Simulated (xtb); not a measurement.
# C2H5AlBrN (SMILES C#[N+][AlH-]([CH3])[Br]) at GFN2-xTB

What is the vertical ionisation energy of C2H5AlBrN at GFN2-xTB? 

Program for the calculation: xtb 6.7.1.

20 further runs of the same task are left out: 20 set aside as unsound or not needed.

### 1 Starting point

C2H5AlBrN has 10 atoms, charge 0, and is taken as a singlet. SMILES: `C#[N+][AlH-]([CH3])[Br]`. Geometry: a GFN2-xTB relaxation, a rough one for these elements and not checked as a minimum.

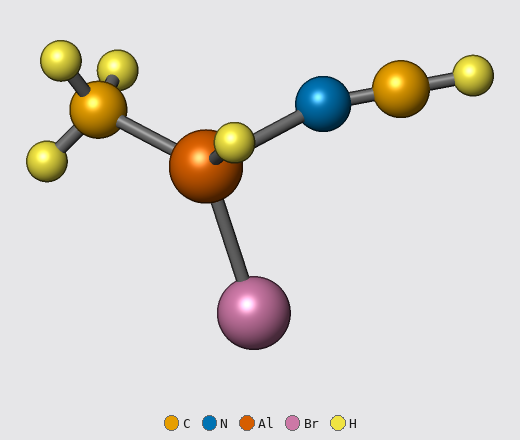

Viewed from a chosen angle; carbon amber, nitrogen blue, aluminium orange, bromine pink, hydrogen yellow.

### 2 Energy and gradient at GFN2-xTB

File in.coord:

```
$coord angs
    -1.3772400     1.6429300     1.5570100  C
    -0.7672400     0.9226600     0.9160000  N
     0.4378700     0.3322900    -0.6130700  Al
     0.7343200    -1.6185400    -0.4167300  C
    -0.9652500     1.1100200    -2.2393500  Br
    -1.9548700     2.3044900     2.1489200  H
     1.4794300     1.4093100    -0.2281900  H
     1.7335100    -1.8356500    -0.0234000  H
     0.0274200    -2.1059200     0.2666200  H
     0.6520500    -2.1616000    -1.3678000  H
$end
```

Run with:

```bash
$ xtb --chrg 0 --grad -- in.coord > out.txt
```

The program printed:

```text
* xtb version 6.7.1
   ID    Z sym.   atoms
    1    6 C      1, 4
    2    7 N      2
    3   13 Al     3
    4   35 Br     5
    5    1 H      6-10

           -------------------------------------------------
          |                Calculation Setup                |
           -------------------------------------------------

          program call               : xtb --chrg 0 --grad -- in.coord
          coordinate file            : in.coord
          omp threads                :                     1

           -------------------------------------------------
          |                 G F N 2 - x T B                 |
           -------------------------------------------------

      * Hamiltonian:
        H0-scaling (s, p, d)           1.850000    2.230000    2.230000
        zeta-weighting                 0.500000
      * Dispersion:
        s8                             2.700000
        a1                             0.520000
        a2                             5.000000
        s9                             5.000000
      * Repulsion:
        kExp                           1.500000    1.000000
        rExp                           1.000000
      * Coulomb:
        alpha                          2.000000
        third order                    shell-resolved
        anisotropic                    true
        a3                             3.000000
        a5                             4.000000
        cn-shift                       1.200000
        cn-exp                         4.000000
        max-rad                        5.000000

          ...................................................
          :                      SETUP                      :
          :.................................................:
          :  # basis functions                  37          :
          :  # atomic orbitals                  35          :
          :  # shells                           17          :
          :  # electrons                        28          :
          :  max. iterations                   250          :
          :  Hamiltonian                  GFN2-xTB          :
          :  restarted?                      false          :
          :  GBSA solvation                  false          :
          :  PC potential                    false          :
          :  electronic temp.          300.0000000     K    :
          :  accuracy                    1.0000000          :
          :  -> integral cutoff          0.2500000E+02      :
          :  -> integral neglect         0.1000000E-07      :
          :  -> SCF convergence          0.1000000E-05 Eh   :
          :  -> wf. convergence          0.1000000E-03 e    :
          :  Broyden damping             0.4000000          :
          :  net charge                          0          :
          :  unpaired electrons                  0          :
          ...................................................

 iter      E             dE          RMSdq      gap      omega  full diag
   1    -15.0234283 -0.150234E+02  0.980E+00    5.43       0.0  T
   2    -15.1071159 -0.836877E-01  0.827E+00    3.20       1.0  T
   3    -15.1204190 -0.133030E-01  0.596E+00    2.58       1.0  T
   4    -15.1227922 -0.237327E-02  0.152E+00    1.28       1.0  T
   5    -15.1196839  0.310834E-02  0.104E+00    2.04       1.0  T
   6    -15.1267971 -0.711317E-02  0.516E-01    1.84       1.0  T
   7    -15.1270123 -0.215240E-03  0.410E-01    1.76       1.0  T
   8    -15.1270818 -0.694937E-04  0.285E-01    1.76       1.0  T
   9    -15.1271698 -0.879463E-04  0.164E-01    1.80       1.0  T
  10    -15.1272283 -0.585909E-04  0.115E-01    1.76       1.0  T
  11    -15.1272368 -0.848661E-05  0.470E-02    1.78       1.0  T
  12    -15.1272391 -0.227368E-05  0.134E-02    1.76       2.4  T
  13    -15.1272391  0.928998E-08  0.815E-03    1.76       3.9  T
  14    -15.1272392 -0.123574E-06  0.253E-03    1.76      12.5  T
  15    -15.1272392  0.145206E-08  0.146E-03    1.76      21.7  T
  16    -15.1272392 -0.612733E-08  0.453E-04    1.76      69.8  T
  17    -15.1272392 -0.191541E-09  0.233E-04    1.76     135.8  T

   *** convergence criteria satisfied after 17 iterations ***

         #    Occupation            Energy/Eh            Energy/eV
      -------------------------------------------------------------
         1        2.0000           -0.8109133             -22.0661
       ...           ...                  ...                  ...
         8        2.0000           -0.4667361             -12.7005
         9        2.0000           -0.4555457             -12.3960
        10        2.0000           -0.4547886             -12.3754
        11        2.0000           -0.4050273             -11.0214
        12        2.0000           -0.4040851             -10.9957
        13        2.0000           -0.4007541             -10.9051
        14        2.0000           -0.3778163             -10.2809 (HOMO)
        15                         -0.3129905              -8.5169 (LUMO)
        16                         -0.3106652              -8.4536
        17                         -0.1562824              -4.2527
        18                         -0.1094162              -2.9774
        19                         -0.0932673              -2.5379
       ...                                ...                  ...
        35                          1.5196152              41.3508
      -------------------------------------------------------------
                  HL-Gap            0.0648258 Eh            1.7640 eV
             Fermi-level           -0.3454034 Eh           -9.3989 eV

 SCC (total)                   0 d,  0 h,  0 min,  0.009 sec
 SCC setup                      ...        0 min,  0.000 sec (  0.824%)
 Dispersion                     ...        0 min,  0.000 sec (  0.556%)
 classical contributions        ...        0 min,  0.000 sec (  0.176%)
 integral evaluation            ...        0 min,  0.001 sec ( 11.667%)
 iterations                     ...        0 min,  0.006 sec ( 64.732%)
 molecular gradient             ...        0 min,  0.002 sec ( 21.013%)
 printout                       ...        0 min,  0.000 sec (  0.942%)

         :::::::::::::::::::::::::::::::::::::::::::::::::::::
         ::                     SUMMARY                     ::
         :::::::::::::::::::::::::::::::::::::::::::::::::::::
         :: total energy             -14.924407609971 Eh    ::
         :: gradient norm              0.001000531129 Eh/a0 ::
         :: HOMO-LUMO gap              1.763999538544 eV    ::
         ::.................................................::
         :: SCC energy               -15.127226173712 Eh    ::
         :: -> isotropic ES            0.051705490722 Eh    ::
         :: -> anisotropic ES         -0.002293077257 Eh    ::
         :: -> anisotropic XC          0.009596614438 Eh    ::
         :: -> dispersion             -0.006315664685 Eh    ::
         :: repulsion energy           0.202818563741 Eh    ::
         :: add. restraining           0.000000000000 Eh    ::
         :: total charge              -0.000000000000 e     ::
         :::::::::::::::::::::::::::::::::::::::::::::::::::::

           -------------------------------------------------
          |                Property Printout                |
           -------------------------------------------------

    * Orbital Energies and Occupations

         #    Occupation            Energy/Eh            Energy/eV
      -------------------------------------------------------------
         1        2.0000           -0.8109133             -22.0661
         2        2.0000           -0.7325850             -19.9347
         3        2.0000           -0.6380299             -17.3617
         4        2.0000           -0.5830906             -15.8667
         5        2.0000           -0.5817219             -15.8295
         6        2.0000           -0.5681677             -15.4606
         7        2.0000           -0.5480070             -14.9120
         8        2.0000           -0.4667361             -12.7005
         9        2.0000           -0.4555457             -12.3960
        10        2.0000           -0.4547886             -12.3754
        11        2.0000           -0.4050273             -11.0214
        12        2.0000           -0.4040851             -10.9957
        13        2.0000           -0.4007541             -10.9051
        14        2.0000           -0.3778163             -10.2809 (HOMO)
        15                         -0.3129905              -8.5169 (LUMO)
        16                         -0.3106652              -8.4536
        17                         -0.1562824              -4.2527
        18                         -0.1094162              -2.9774
        19                         -0.0932673              -2.5379
        20                         -0.0460076              -1.2519
        21                         -0.0262218              -0.7135
        22                          0.0147306               0.4008
        23                          0.0569867               1.5507
        24                          0.0674552               1.8355
        25                          0.0816280               2.2212
       ...                                ...                  ...
        35                          1.5196152              41.3508
      -------------------------------------------------------------
                  HL-Gap            0.0648258 Eh            1.7640 eV
             Fermi-level           -0.3454034 Eh           -9.3989 eV

     #   Z          covCN         q      C6AA      α(0)
     1   6 C        1.842     0.101    28.644     8.646
     2   7 N        1.669    -0.020    22.188     6.955
     3  13 Al       3.273     0.308    94.722    19.832
     4   6 C        3.608    -0.212    25.328     7.270
     5  35 Br       0.793    -0.268   192.156    22.349
     6   1 H        0.927     0.156     1.352     1.819
     7   1 H        0.881    -0.187     9.900     4.925
     8   1 H        0.924     0.033     2.548     2.496
     9   1 H        0.924     0.041     2.436     2.441
    10   1 H        0.924     0.049     2.334     2.389

 Mol. C6AA /au·bohr⁶  :       2237.019298
 Mol. C8AA /au·bohr⁸  :      97141.547923
 Mol. α(0) /au        :         79.122573

Wiberg/Mayer (AO) data.
largest (>0.10) Wiberg bond orders for each atom

 ---------------------------------------------------------------------------
     #   Z sym  total        # sym  WBO       # sym  WBO       # sym  WBO
 ---------------------------------------------------------------------------
     1   6 C    3.911 --     2 N    2.858     6 H    0.935
     2   7 N    3.411 --     1 C    2.858     3 Al   0.475
     3  13 Al   3.726 --     5 Br   1.126     4 C    1.020     7 H    0.846
                             2 N    0.475
     4   6 C    3.900 --     3 Al   1.020     8 H    0.931     9 H    0.924
                            10 H    0.920
     5  35 Br   1.269 --     3 Al   1.126
     6   1 H    0.975 --     1 C    0.935
     7   1 H    0.965 --     3 Al   0.846
     8   1 H    0.999 --     4 C    0.931
     9   1 H    0.998 --     4 C    0.924
    10   1 H    0.998 --     4 C    0.920
 ---------------------------------------------------------------------------

Topologies differ in total number of bonds
Writing topology from bond orders to xtbtopo.mol

molecular dipole:
                 x           y           z       tot (Debye)
 q only:       -0.711       0.261       1.813
   full:       -0.196      -0.048       2.703       6.889
molecular quadrupole (traceless):
                xx          xy          yy          xz          yz          zz
 q only:        0.382      -4.805       1.456      -7.693       8.876      -1.839
  q+dip:        0.316      -4.671       6.389     -15.742      15.896      -6.705
   full:        1.154      -4.602       3.608     -16.240      14.809      -4.762

           -------------------------------------------------
          | TOTAL ENERGY              -14.924407609971 Eh   |
          | GRADIENT NORM               0.001000531129 Eh/α |
          | HOMO-LUMO GAP               1.763999538544 eV   |
           -------------------------------------------------

------------------------------------------------------------------------
------------------------------------------------------------------------
 total:
 * wall-time:     0 d,  0 h,  0 min,  0.017 sec
 *  cpu-time:     0 d,  0 h,  0 min,  0.017 sec
 * ratio c/w:     1.000 speedup
 SCF:
 * wall-time:     0 d,  0 h,  0 min,  0.009 sec
 *  cpu-time:     0 d,  0 h,  0 min,  0.009 sec
 * ratio c/w:     1.000 speedup
```

Standard error:

```text
normal termination of xtb
```

Wall time 0.038 s (1 thread of Intel Xeon Platinum 8375C at 2.90GHz (Ice Lake), shared host).

(Part 1 of 2 ends here.)
